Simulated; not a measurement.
# Run report: C$_{2}$H$_{4}$SSeSi, single-point calculation

C$_{2}$H$_{4}$SSeSi, SMILES SC1=C[Se][SiH2]1, set up with RKS CAM-B3LYP/6-31G*.

The geometry comes from this level: PBE0-D4/def2-TZVP.

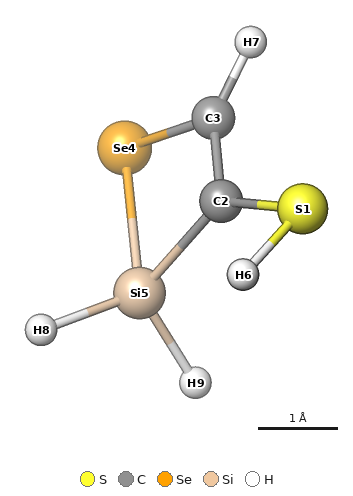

Figure 1. The structure as given in the input (ball-and-stick view, seen at a tilt; atoms are numbered from 1 in the order of the input).

The input:
```yaml
crystal:
  periodic: [true, true, true]
  atoms:
    - {symbol: S, position_ang: [0.451262, 2.205166, -0.207432]}
    - {symbol: C, position_ang: [0.308567, 0.465921, -0.174152]}
    - {symbol: C, position_ang: [1.238396, -0.392843, -0.621762]}
    - {symbol: Se, position_ang: [0.747995, -2.220512, -0.230928]}
    - {symbol: Si, position_ang: [-0.838852, -0.775903, 0.593205]}
    - {symbol: H, position_ang: [-0.858683, 2.476898, -0.320965]}
    - {symbol: H, position_ang: [2.175657, -0.169208, -1.123461]}
    - {symbol: H, position_ang: [-2.192579, -0.898213, -0.003601]}
    - {symbol: H, position_ang: [-0.943263, -0.737606, 2.071997]}
basis:
  gaussian: {orbitals: "6-31G*"}
hamiltonian: {xc: {name: CAM-B3LYP}}
```

Hardware: 4 threads of Intel Xeon @ 2.50GHz, 15 GiB of memory available, shared host.

Launch command:
```bash
dft run in.yaml --threads 4 --pin off --events-out ev --progress --plain --max-ram 10444MiB
```

The program's output:
```
Error: YAML parse error: error: line 2 column 3: crystal: missing field `lattice` (a structure is typed as `lattice` and `atoms`, a molecule's as `atoms` in Å alone, or read from a run's directory, `checkpoint`)
 --> <input>:2:3
  |
1 | crystal:
2 |   periodic: [true, true, true]
  |   ^ crystal: missing field `lattice` (a structure is typed as `lattice` and `atoms`, a molecule's as `atoms` in Å alone, or read from a run's directory, `checkpoint`)
3 |   atoms:
4 |     - {symbol: S, position_ang: [0.451262, 2.205166, -0.207432]}
  |
```

Outcome:

```tsv
quantity	value
outcome	refused by the program
```

This input holds a deliberate fault: periodic. The program refused the input: “YAML parse error: error: line 2 column 3: crystal: missing field `lattice` (a structure is typed as `lattice` and `atoms`, a molecule's as `atoms` in Å alone, or read from a run's directory, `checkpoint`) --> <input>:2:3 | 1 | crystal: 2 | periodic: [true, true, true] | ^ crystal: missing field `lattice` (a structure …”

The run behind this (9 atoms in its input) lasted 0.05 s of wall time on 4 threads of Intel Xeon Platinum 8259CL. The machine was shared with other jobs. The program was a development build.
